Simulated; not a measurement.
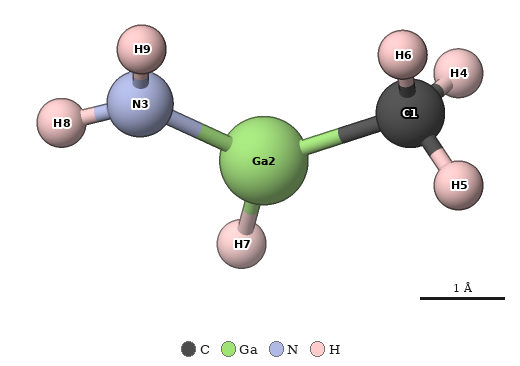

Fig. 1: The input geometry (ball-and-stick view, seen at a tilt; atoms are numbered from 1 in the order of the input). Sticks mark near contacts.

## Single-point calculation, with input and output: CH6GaN

CH6GaN, computed with PBE/6-31G*, RKS.

The geometry comes from this level: PBE0-D4/def2-TZVP.

Input file:
```yaml
basis:
  gaussian: {orbitals: 6-31G_st_-spherical.json}
crystal:
  periodic: [false, false, false]
  atoms:
    - symbol: C
      position_ang: [-0.279100, 0.944700, -1.124800]
    - symbol: Ga
      position_ang: [0.513400, -0.531900, -0.104400]
    - symbol: N
      position_ang: [-0.068200, -0.807600, 1.596800]
    - symbol: H
      position_ang: [-0.756000, 0.568300, -2.033100]
    - symbol: H
      position_ang: [0.493400, 1.652200, -1.435600]
    - symbol: H
      position_ang: [-1.026300, 1.483500, -0.540100]
    - symbol: H
      position_ang: [1.617900, -1.521300, -0.608700]
    - symbol: H
      position_ang: [0.276500, -1.536600, 2.197700]
    - symbol: H
      position_ang: [-0.771600, -0.251300, 2.052200]
accuracy: high
hamiltonian: {xc: pbe}
output: {orbitals: {seedname: orbitals}}
```

Run as:
```bash
dft run run.yaml --threads 1 --pin off --max-ram 3480MiB --events-out events.jsonl --progress --plain --runs-dir runs
```

Output:
```
Functional definition: PBE
  name "PBE"
  parameter kappa = 0.804
  parameter beta = 0.06672455060314922
  exchange = pbe_x(kappa = kappa, mu = beta*pi^2/3)
  correlation = pbe_c(beta = beta)
1652 factors; integrals over basis functions are off by at most 4.7e-9 eV
mean field evaluation 1: about -54968.9426 eV, gradient 8.5e1 eV
mean field evaluation 2: about -54913.7037 eV, gradient 1.5e2 eV
mean field evaluation 4: about -54983.4325 eV, gradient 1.5e1 eV
mean field evaluation 8: about -54983.9494 eV, gradient 3.6e-1 eV
mean field evaluation 16: about -54983.9496 eV, gradient 4.5e-6 eV
mean field -54983.94958724 eV, -2020.6228778714 hartree, gradient 3.4e-8 eV, S^2 0.000000; 0 other end points of the search recorded, 0 dependent functions left out
reference -54983.94959187 eV, -2020.6228780415 hartree; 25, 25 occupied and 47, 47 virtual orbitals, 1652 factors
Total energy: -54983.94959187 eV, -2020.6228780415 hartree
```

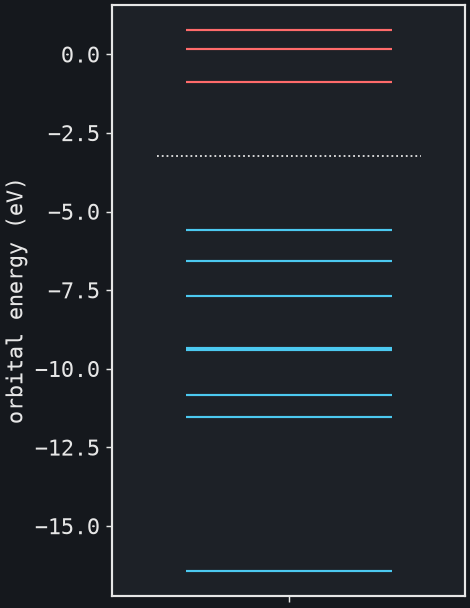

Fig. 2: Orbital energies near the frontier; the dotted line parts filled from empty levels, and levels within 0.02 eV of each other stand side by side. Highest filled −5.58 eV, lowest empty −0.87 eV, 4.71 eV apart.

Key numbers:

```tsv
quantity	value
outcome	converged
total energy	−2020.622878 hartree
basis functions	72
SCF solution under orbital rotations	stable
HOMO	−5.58 eV
LUMO	−0.87 eV
hardware	1 thread of Arm Neoverse V1, 24 GiB of memory available, shared host
wall time	5.7 s
peak memory	0.2 GiB
```
